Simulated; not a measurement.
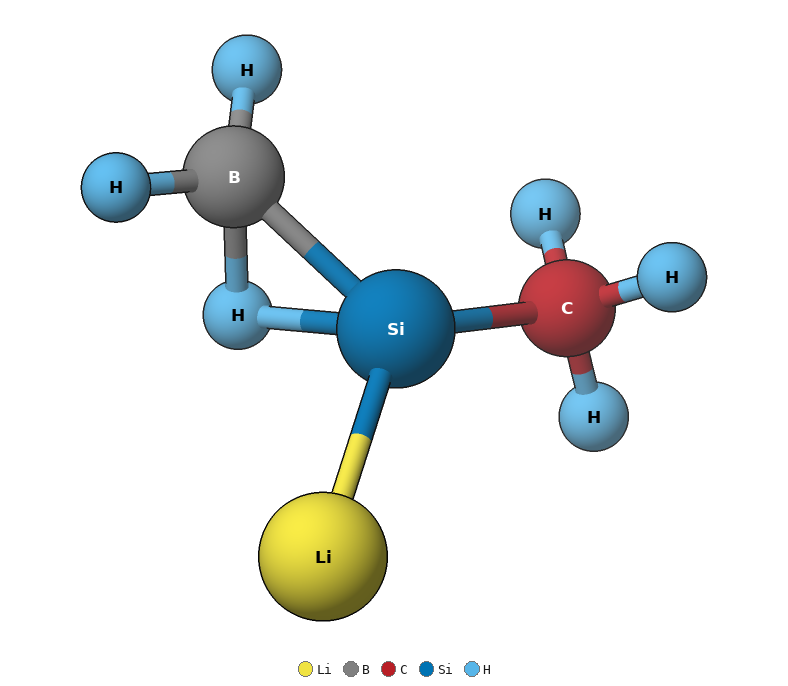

Every bond is drawn as one stick, whatever its order.

The geometry was computed by an optimisation with PBE0-D4/def2-TZVP. No frequency run is at hand to confirm it as a minimum.

Give the formula.

Answer. CH6BLiSi, 10 atoms: 1 carbon, 6 hydrogen, 1 boron, 1 lithium and 1 silicon.

How many atoms are distinct by symmetry?

Answer. 10: 1 Li, 1 B, 1 C, 1 Si, 1 H, 1 H, 1 H, 1 H, 1 H, 1 H.

More results for the same structure follow; atom numbers are the same in all pictures, views and colours differ.

### Electronic properties

No frequency run is at hand to confirm it as a minimum. Level of theory: RKS r2SCAN-D4/def2-TZVPP.

Give the dispersion correction at this level.

Answer. −4.2 kJ/mol.

### Dipole moment

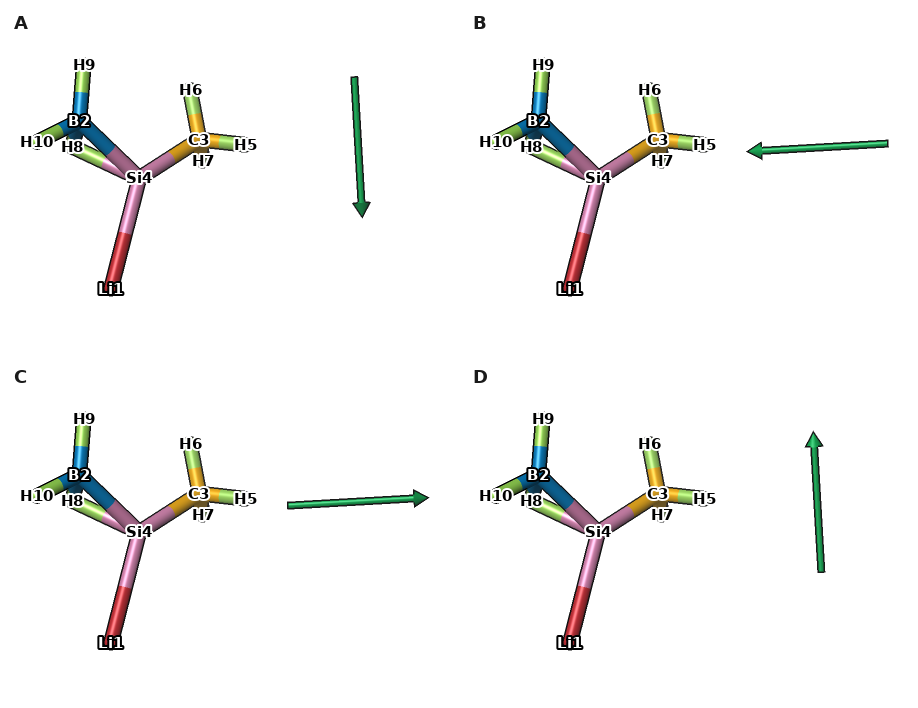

The same molecule four times, each with an arrow. No frequency run is at hand to confirm it as a minimum. Method: RKS PBE0-D4/def2-TZVP.

Which arrow points along the dipole moment, from the negative to the positive end?

Answer. A. The dipole moment is 7.97 D; it points from the side of H9 to the side of Li1 (the outermost atoms at the two ends).

### Charges

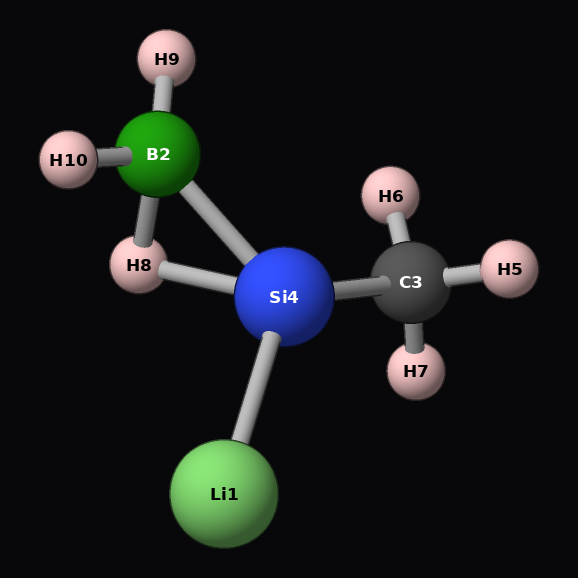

The questions are on Mulliken charges. No frequency run is at hand to confirm it as a minimum. Level of theory: RKS PBE0-D4/def2-TZVP.

Which atom carries the highest charge (most positive or least negative)?

Answer. Li1 (0.61 e).

And the lowest?

Answer. C3 (−0.48 e).

List the Mulliken charges.

```
atom  value (e)
 Li1       0.61
  B2      −0.24
  C3      −0.48
 Si4      −0.34
  H5       0.12
  H6       0.15
  H7       0.13
  H8       0.08
  H9       0.00
 H10      −0.02
```

Mulliken values depend strongly on the basis set and can even reverse the polarity of a bond.

Wall time of the runs with 10 atoms in the input: r2SCAN-D4/def2-TZVPP, 4.7 s; PBE0-D4/def2-TZVP, 20 s. They ran on 2 threads of Arm Neoverse V2. Launch command: `dft run in.yaml --threads 2 --pin off --events-out ev --progress --plain --max-ram 4352MiB`. The times give a sense of scale, and aren't a controlled comparison. The hosts were shared, and the program was a development build.
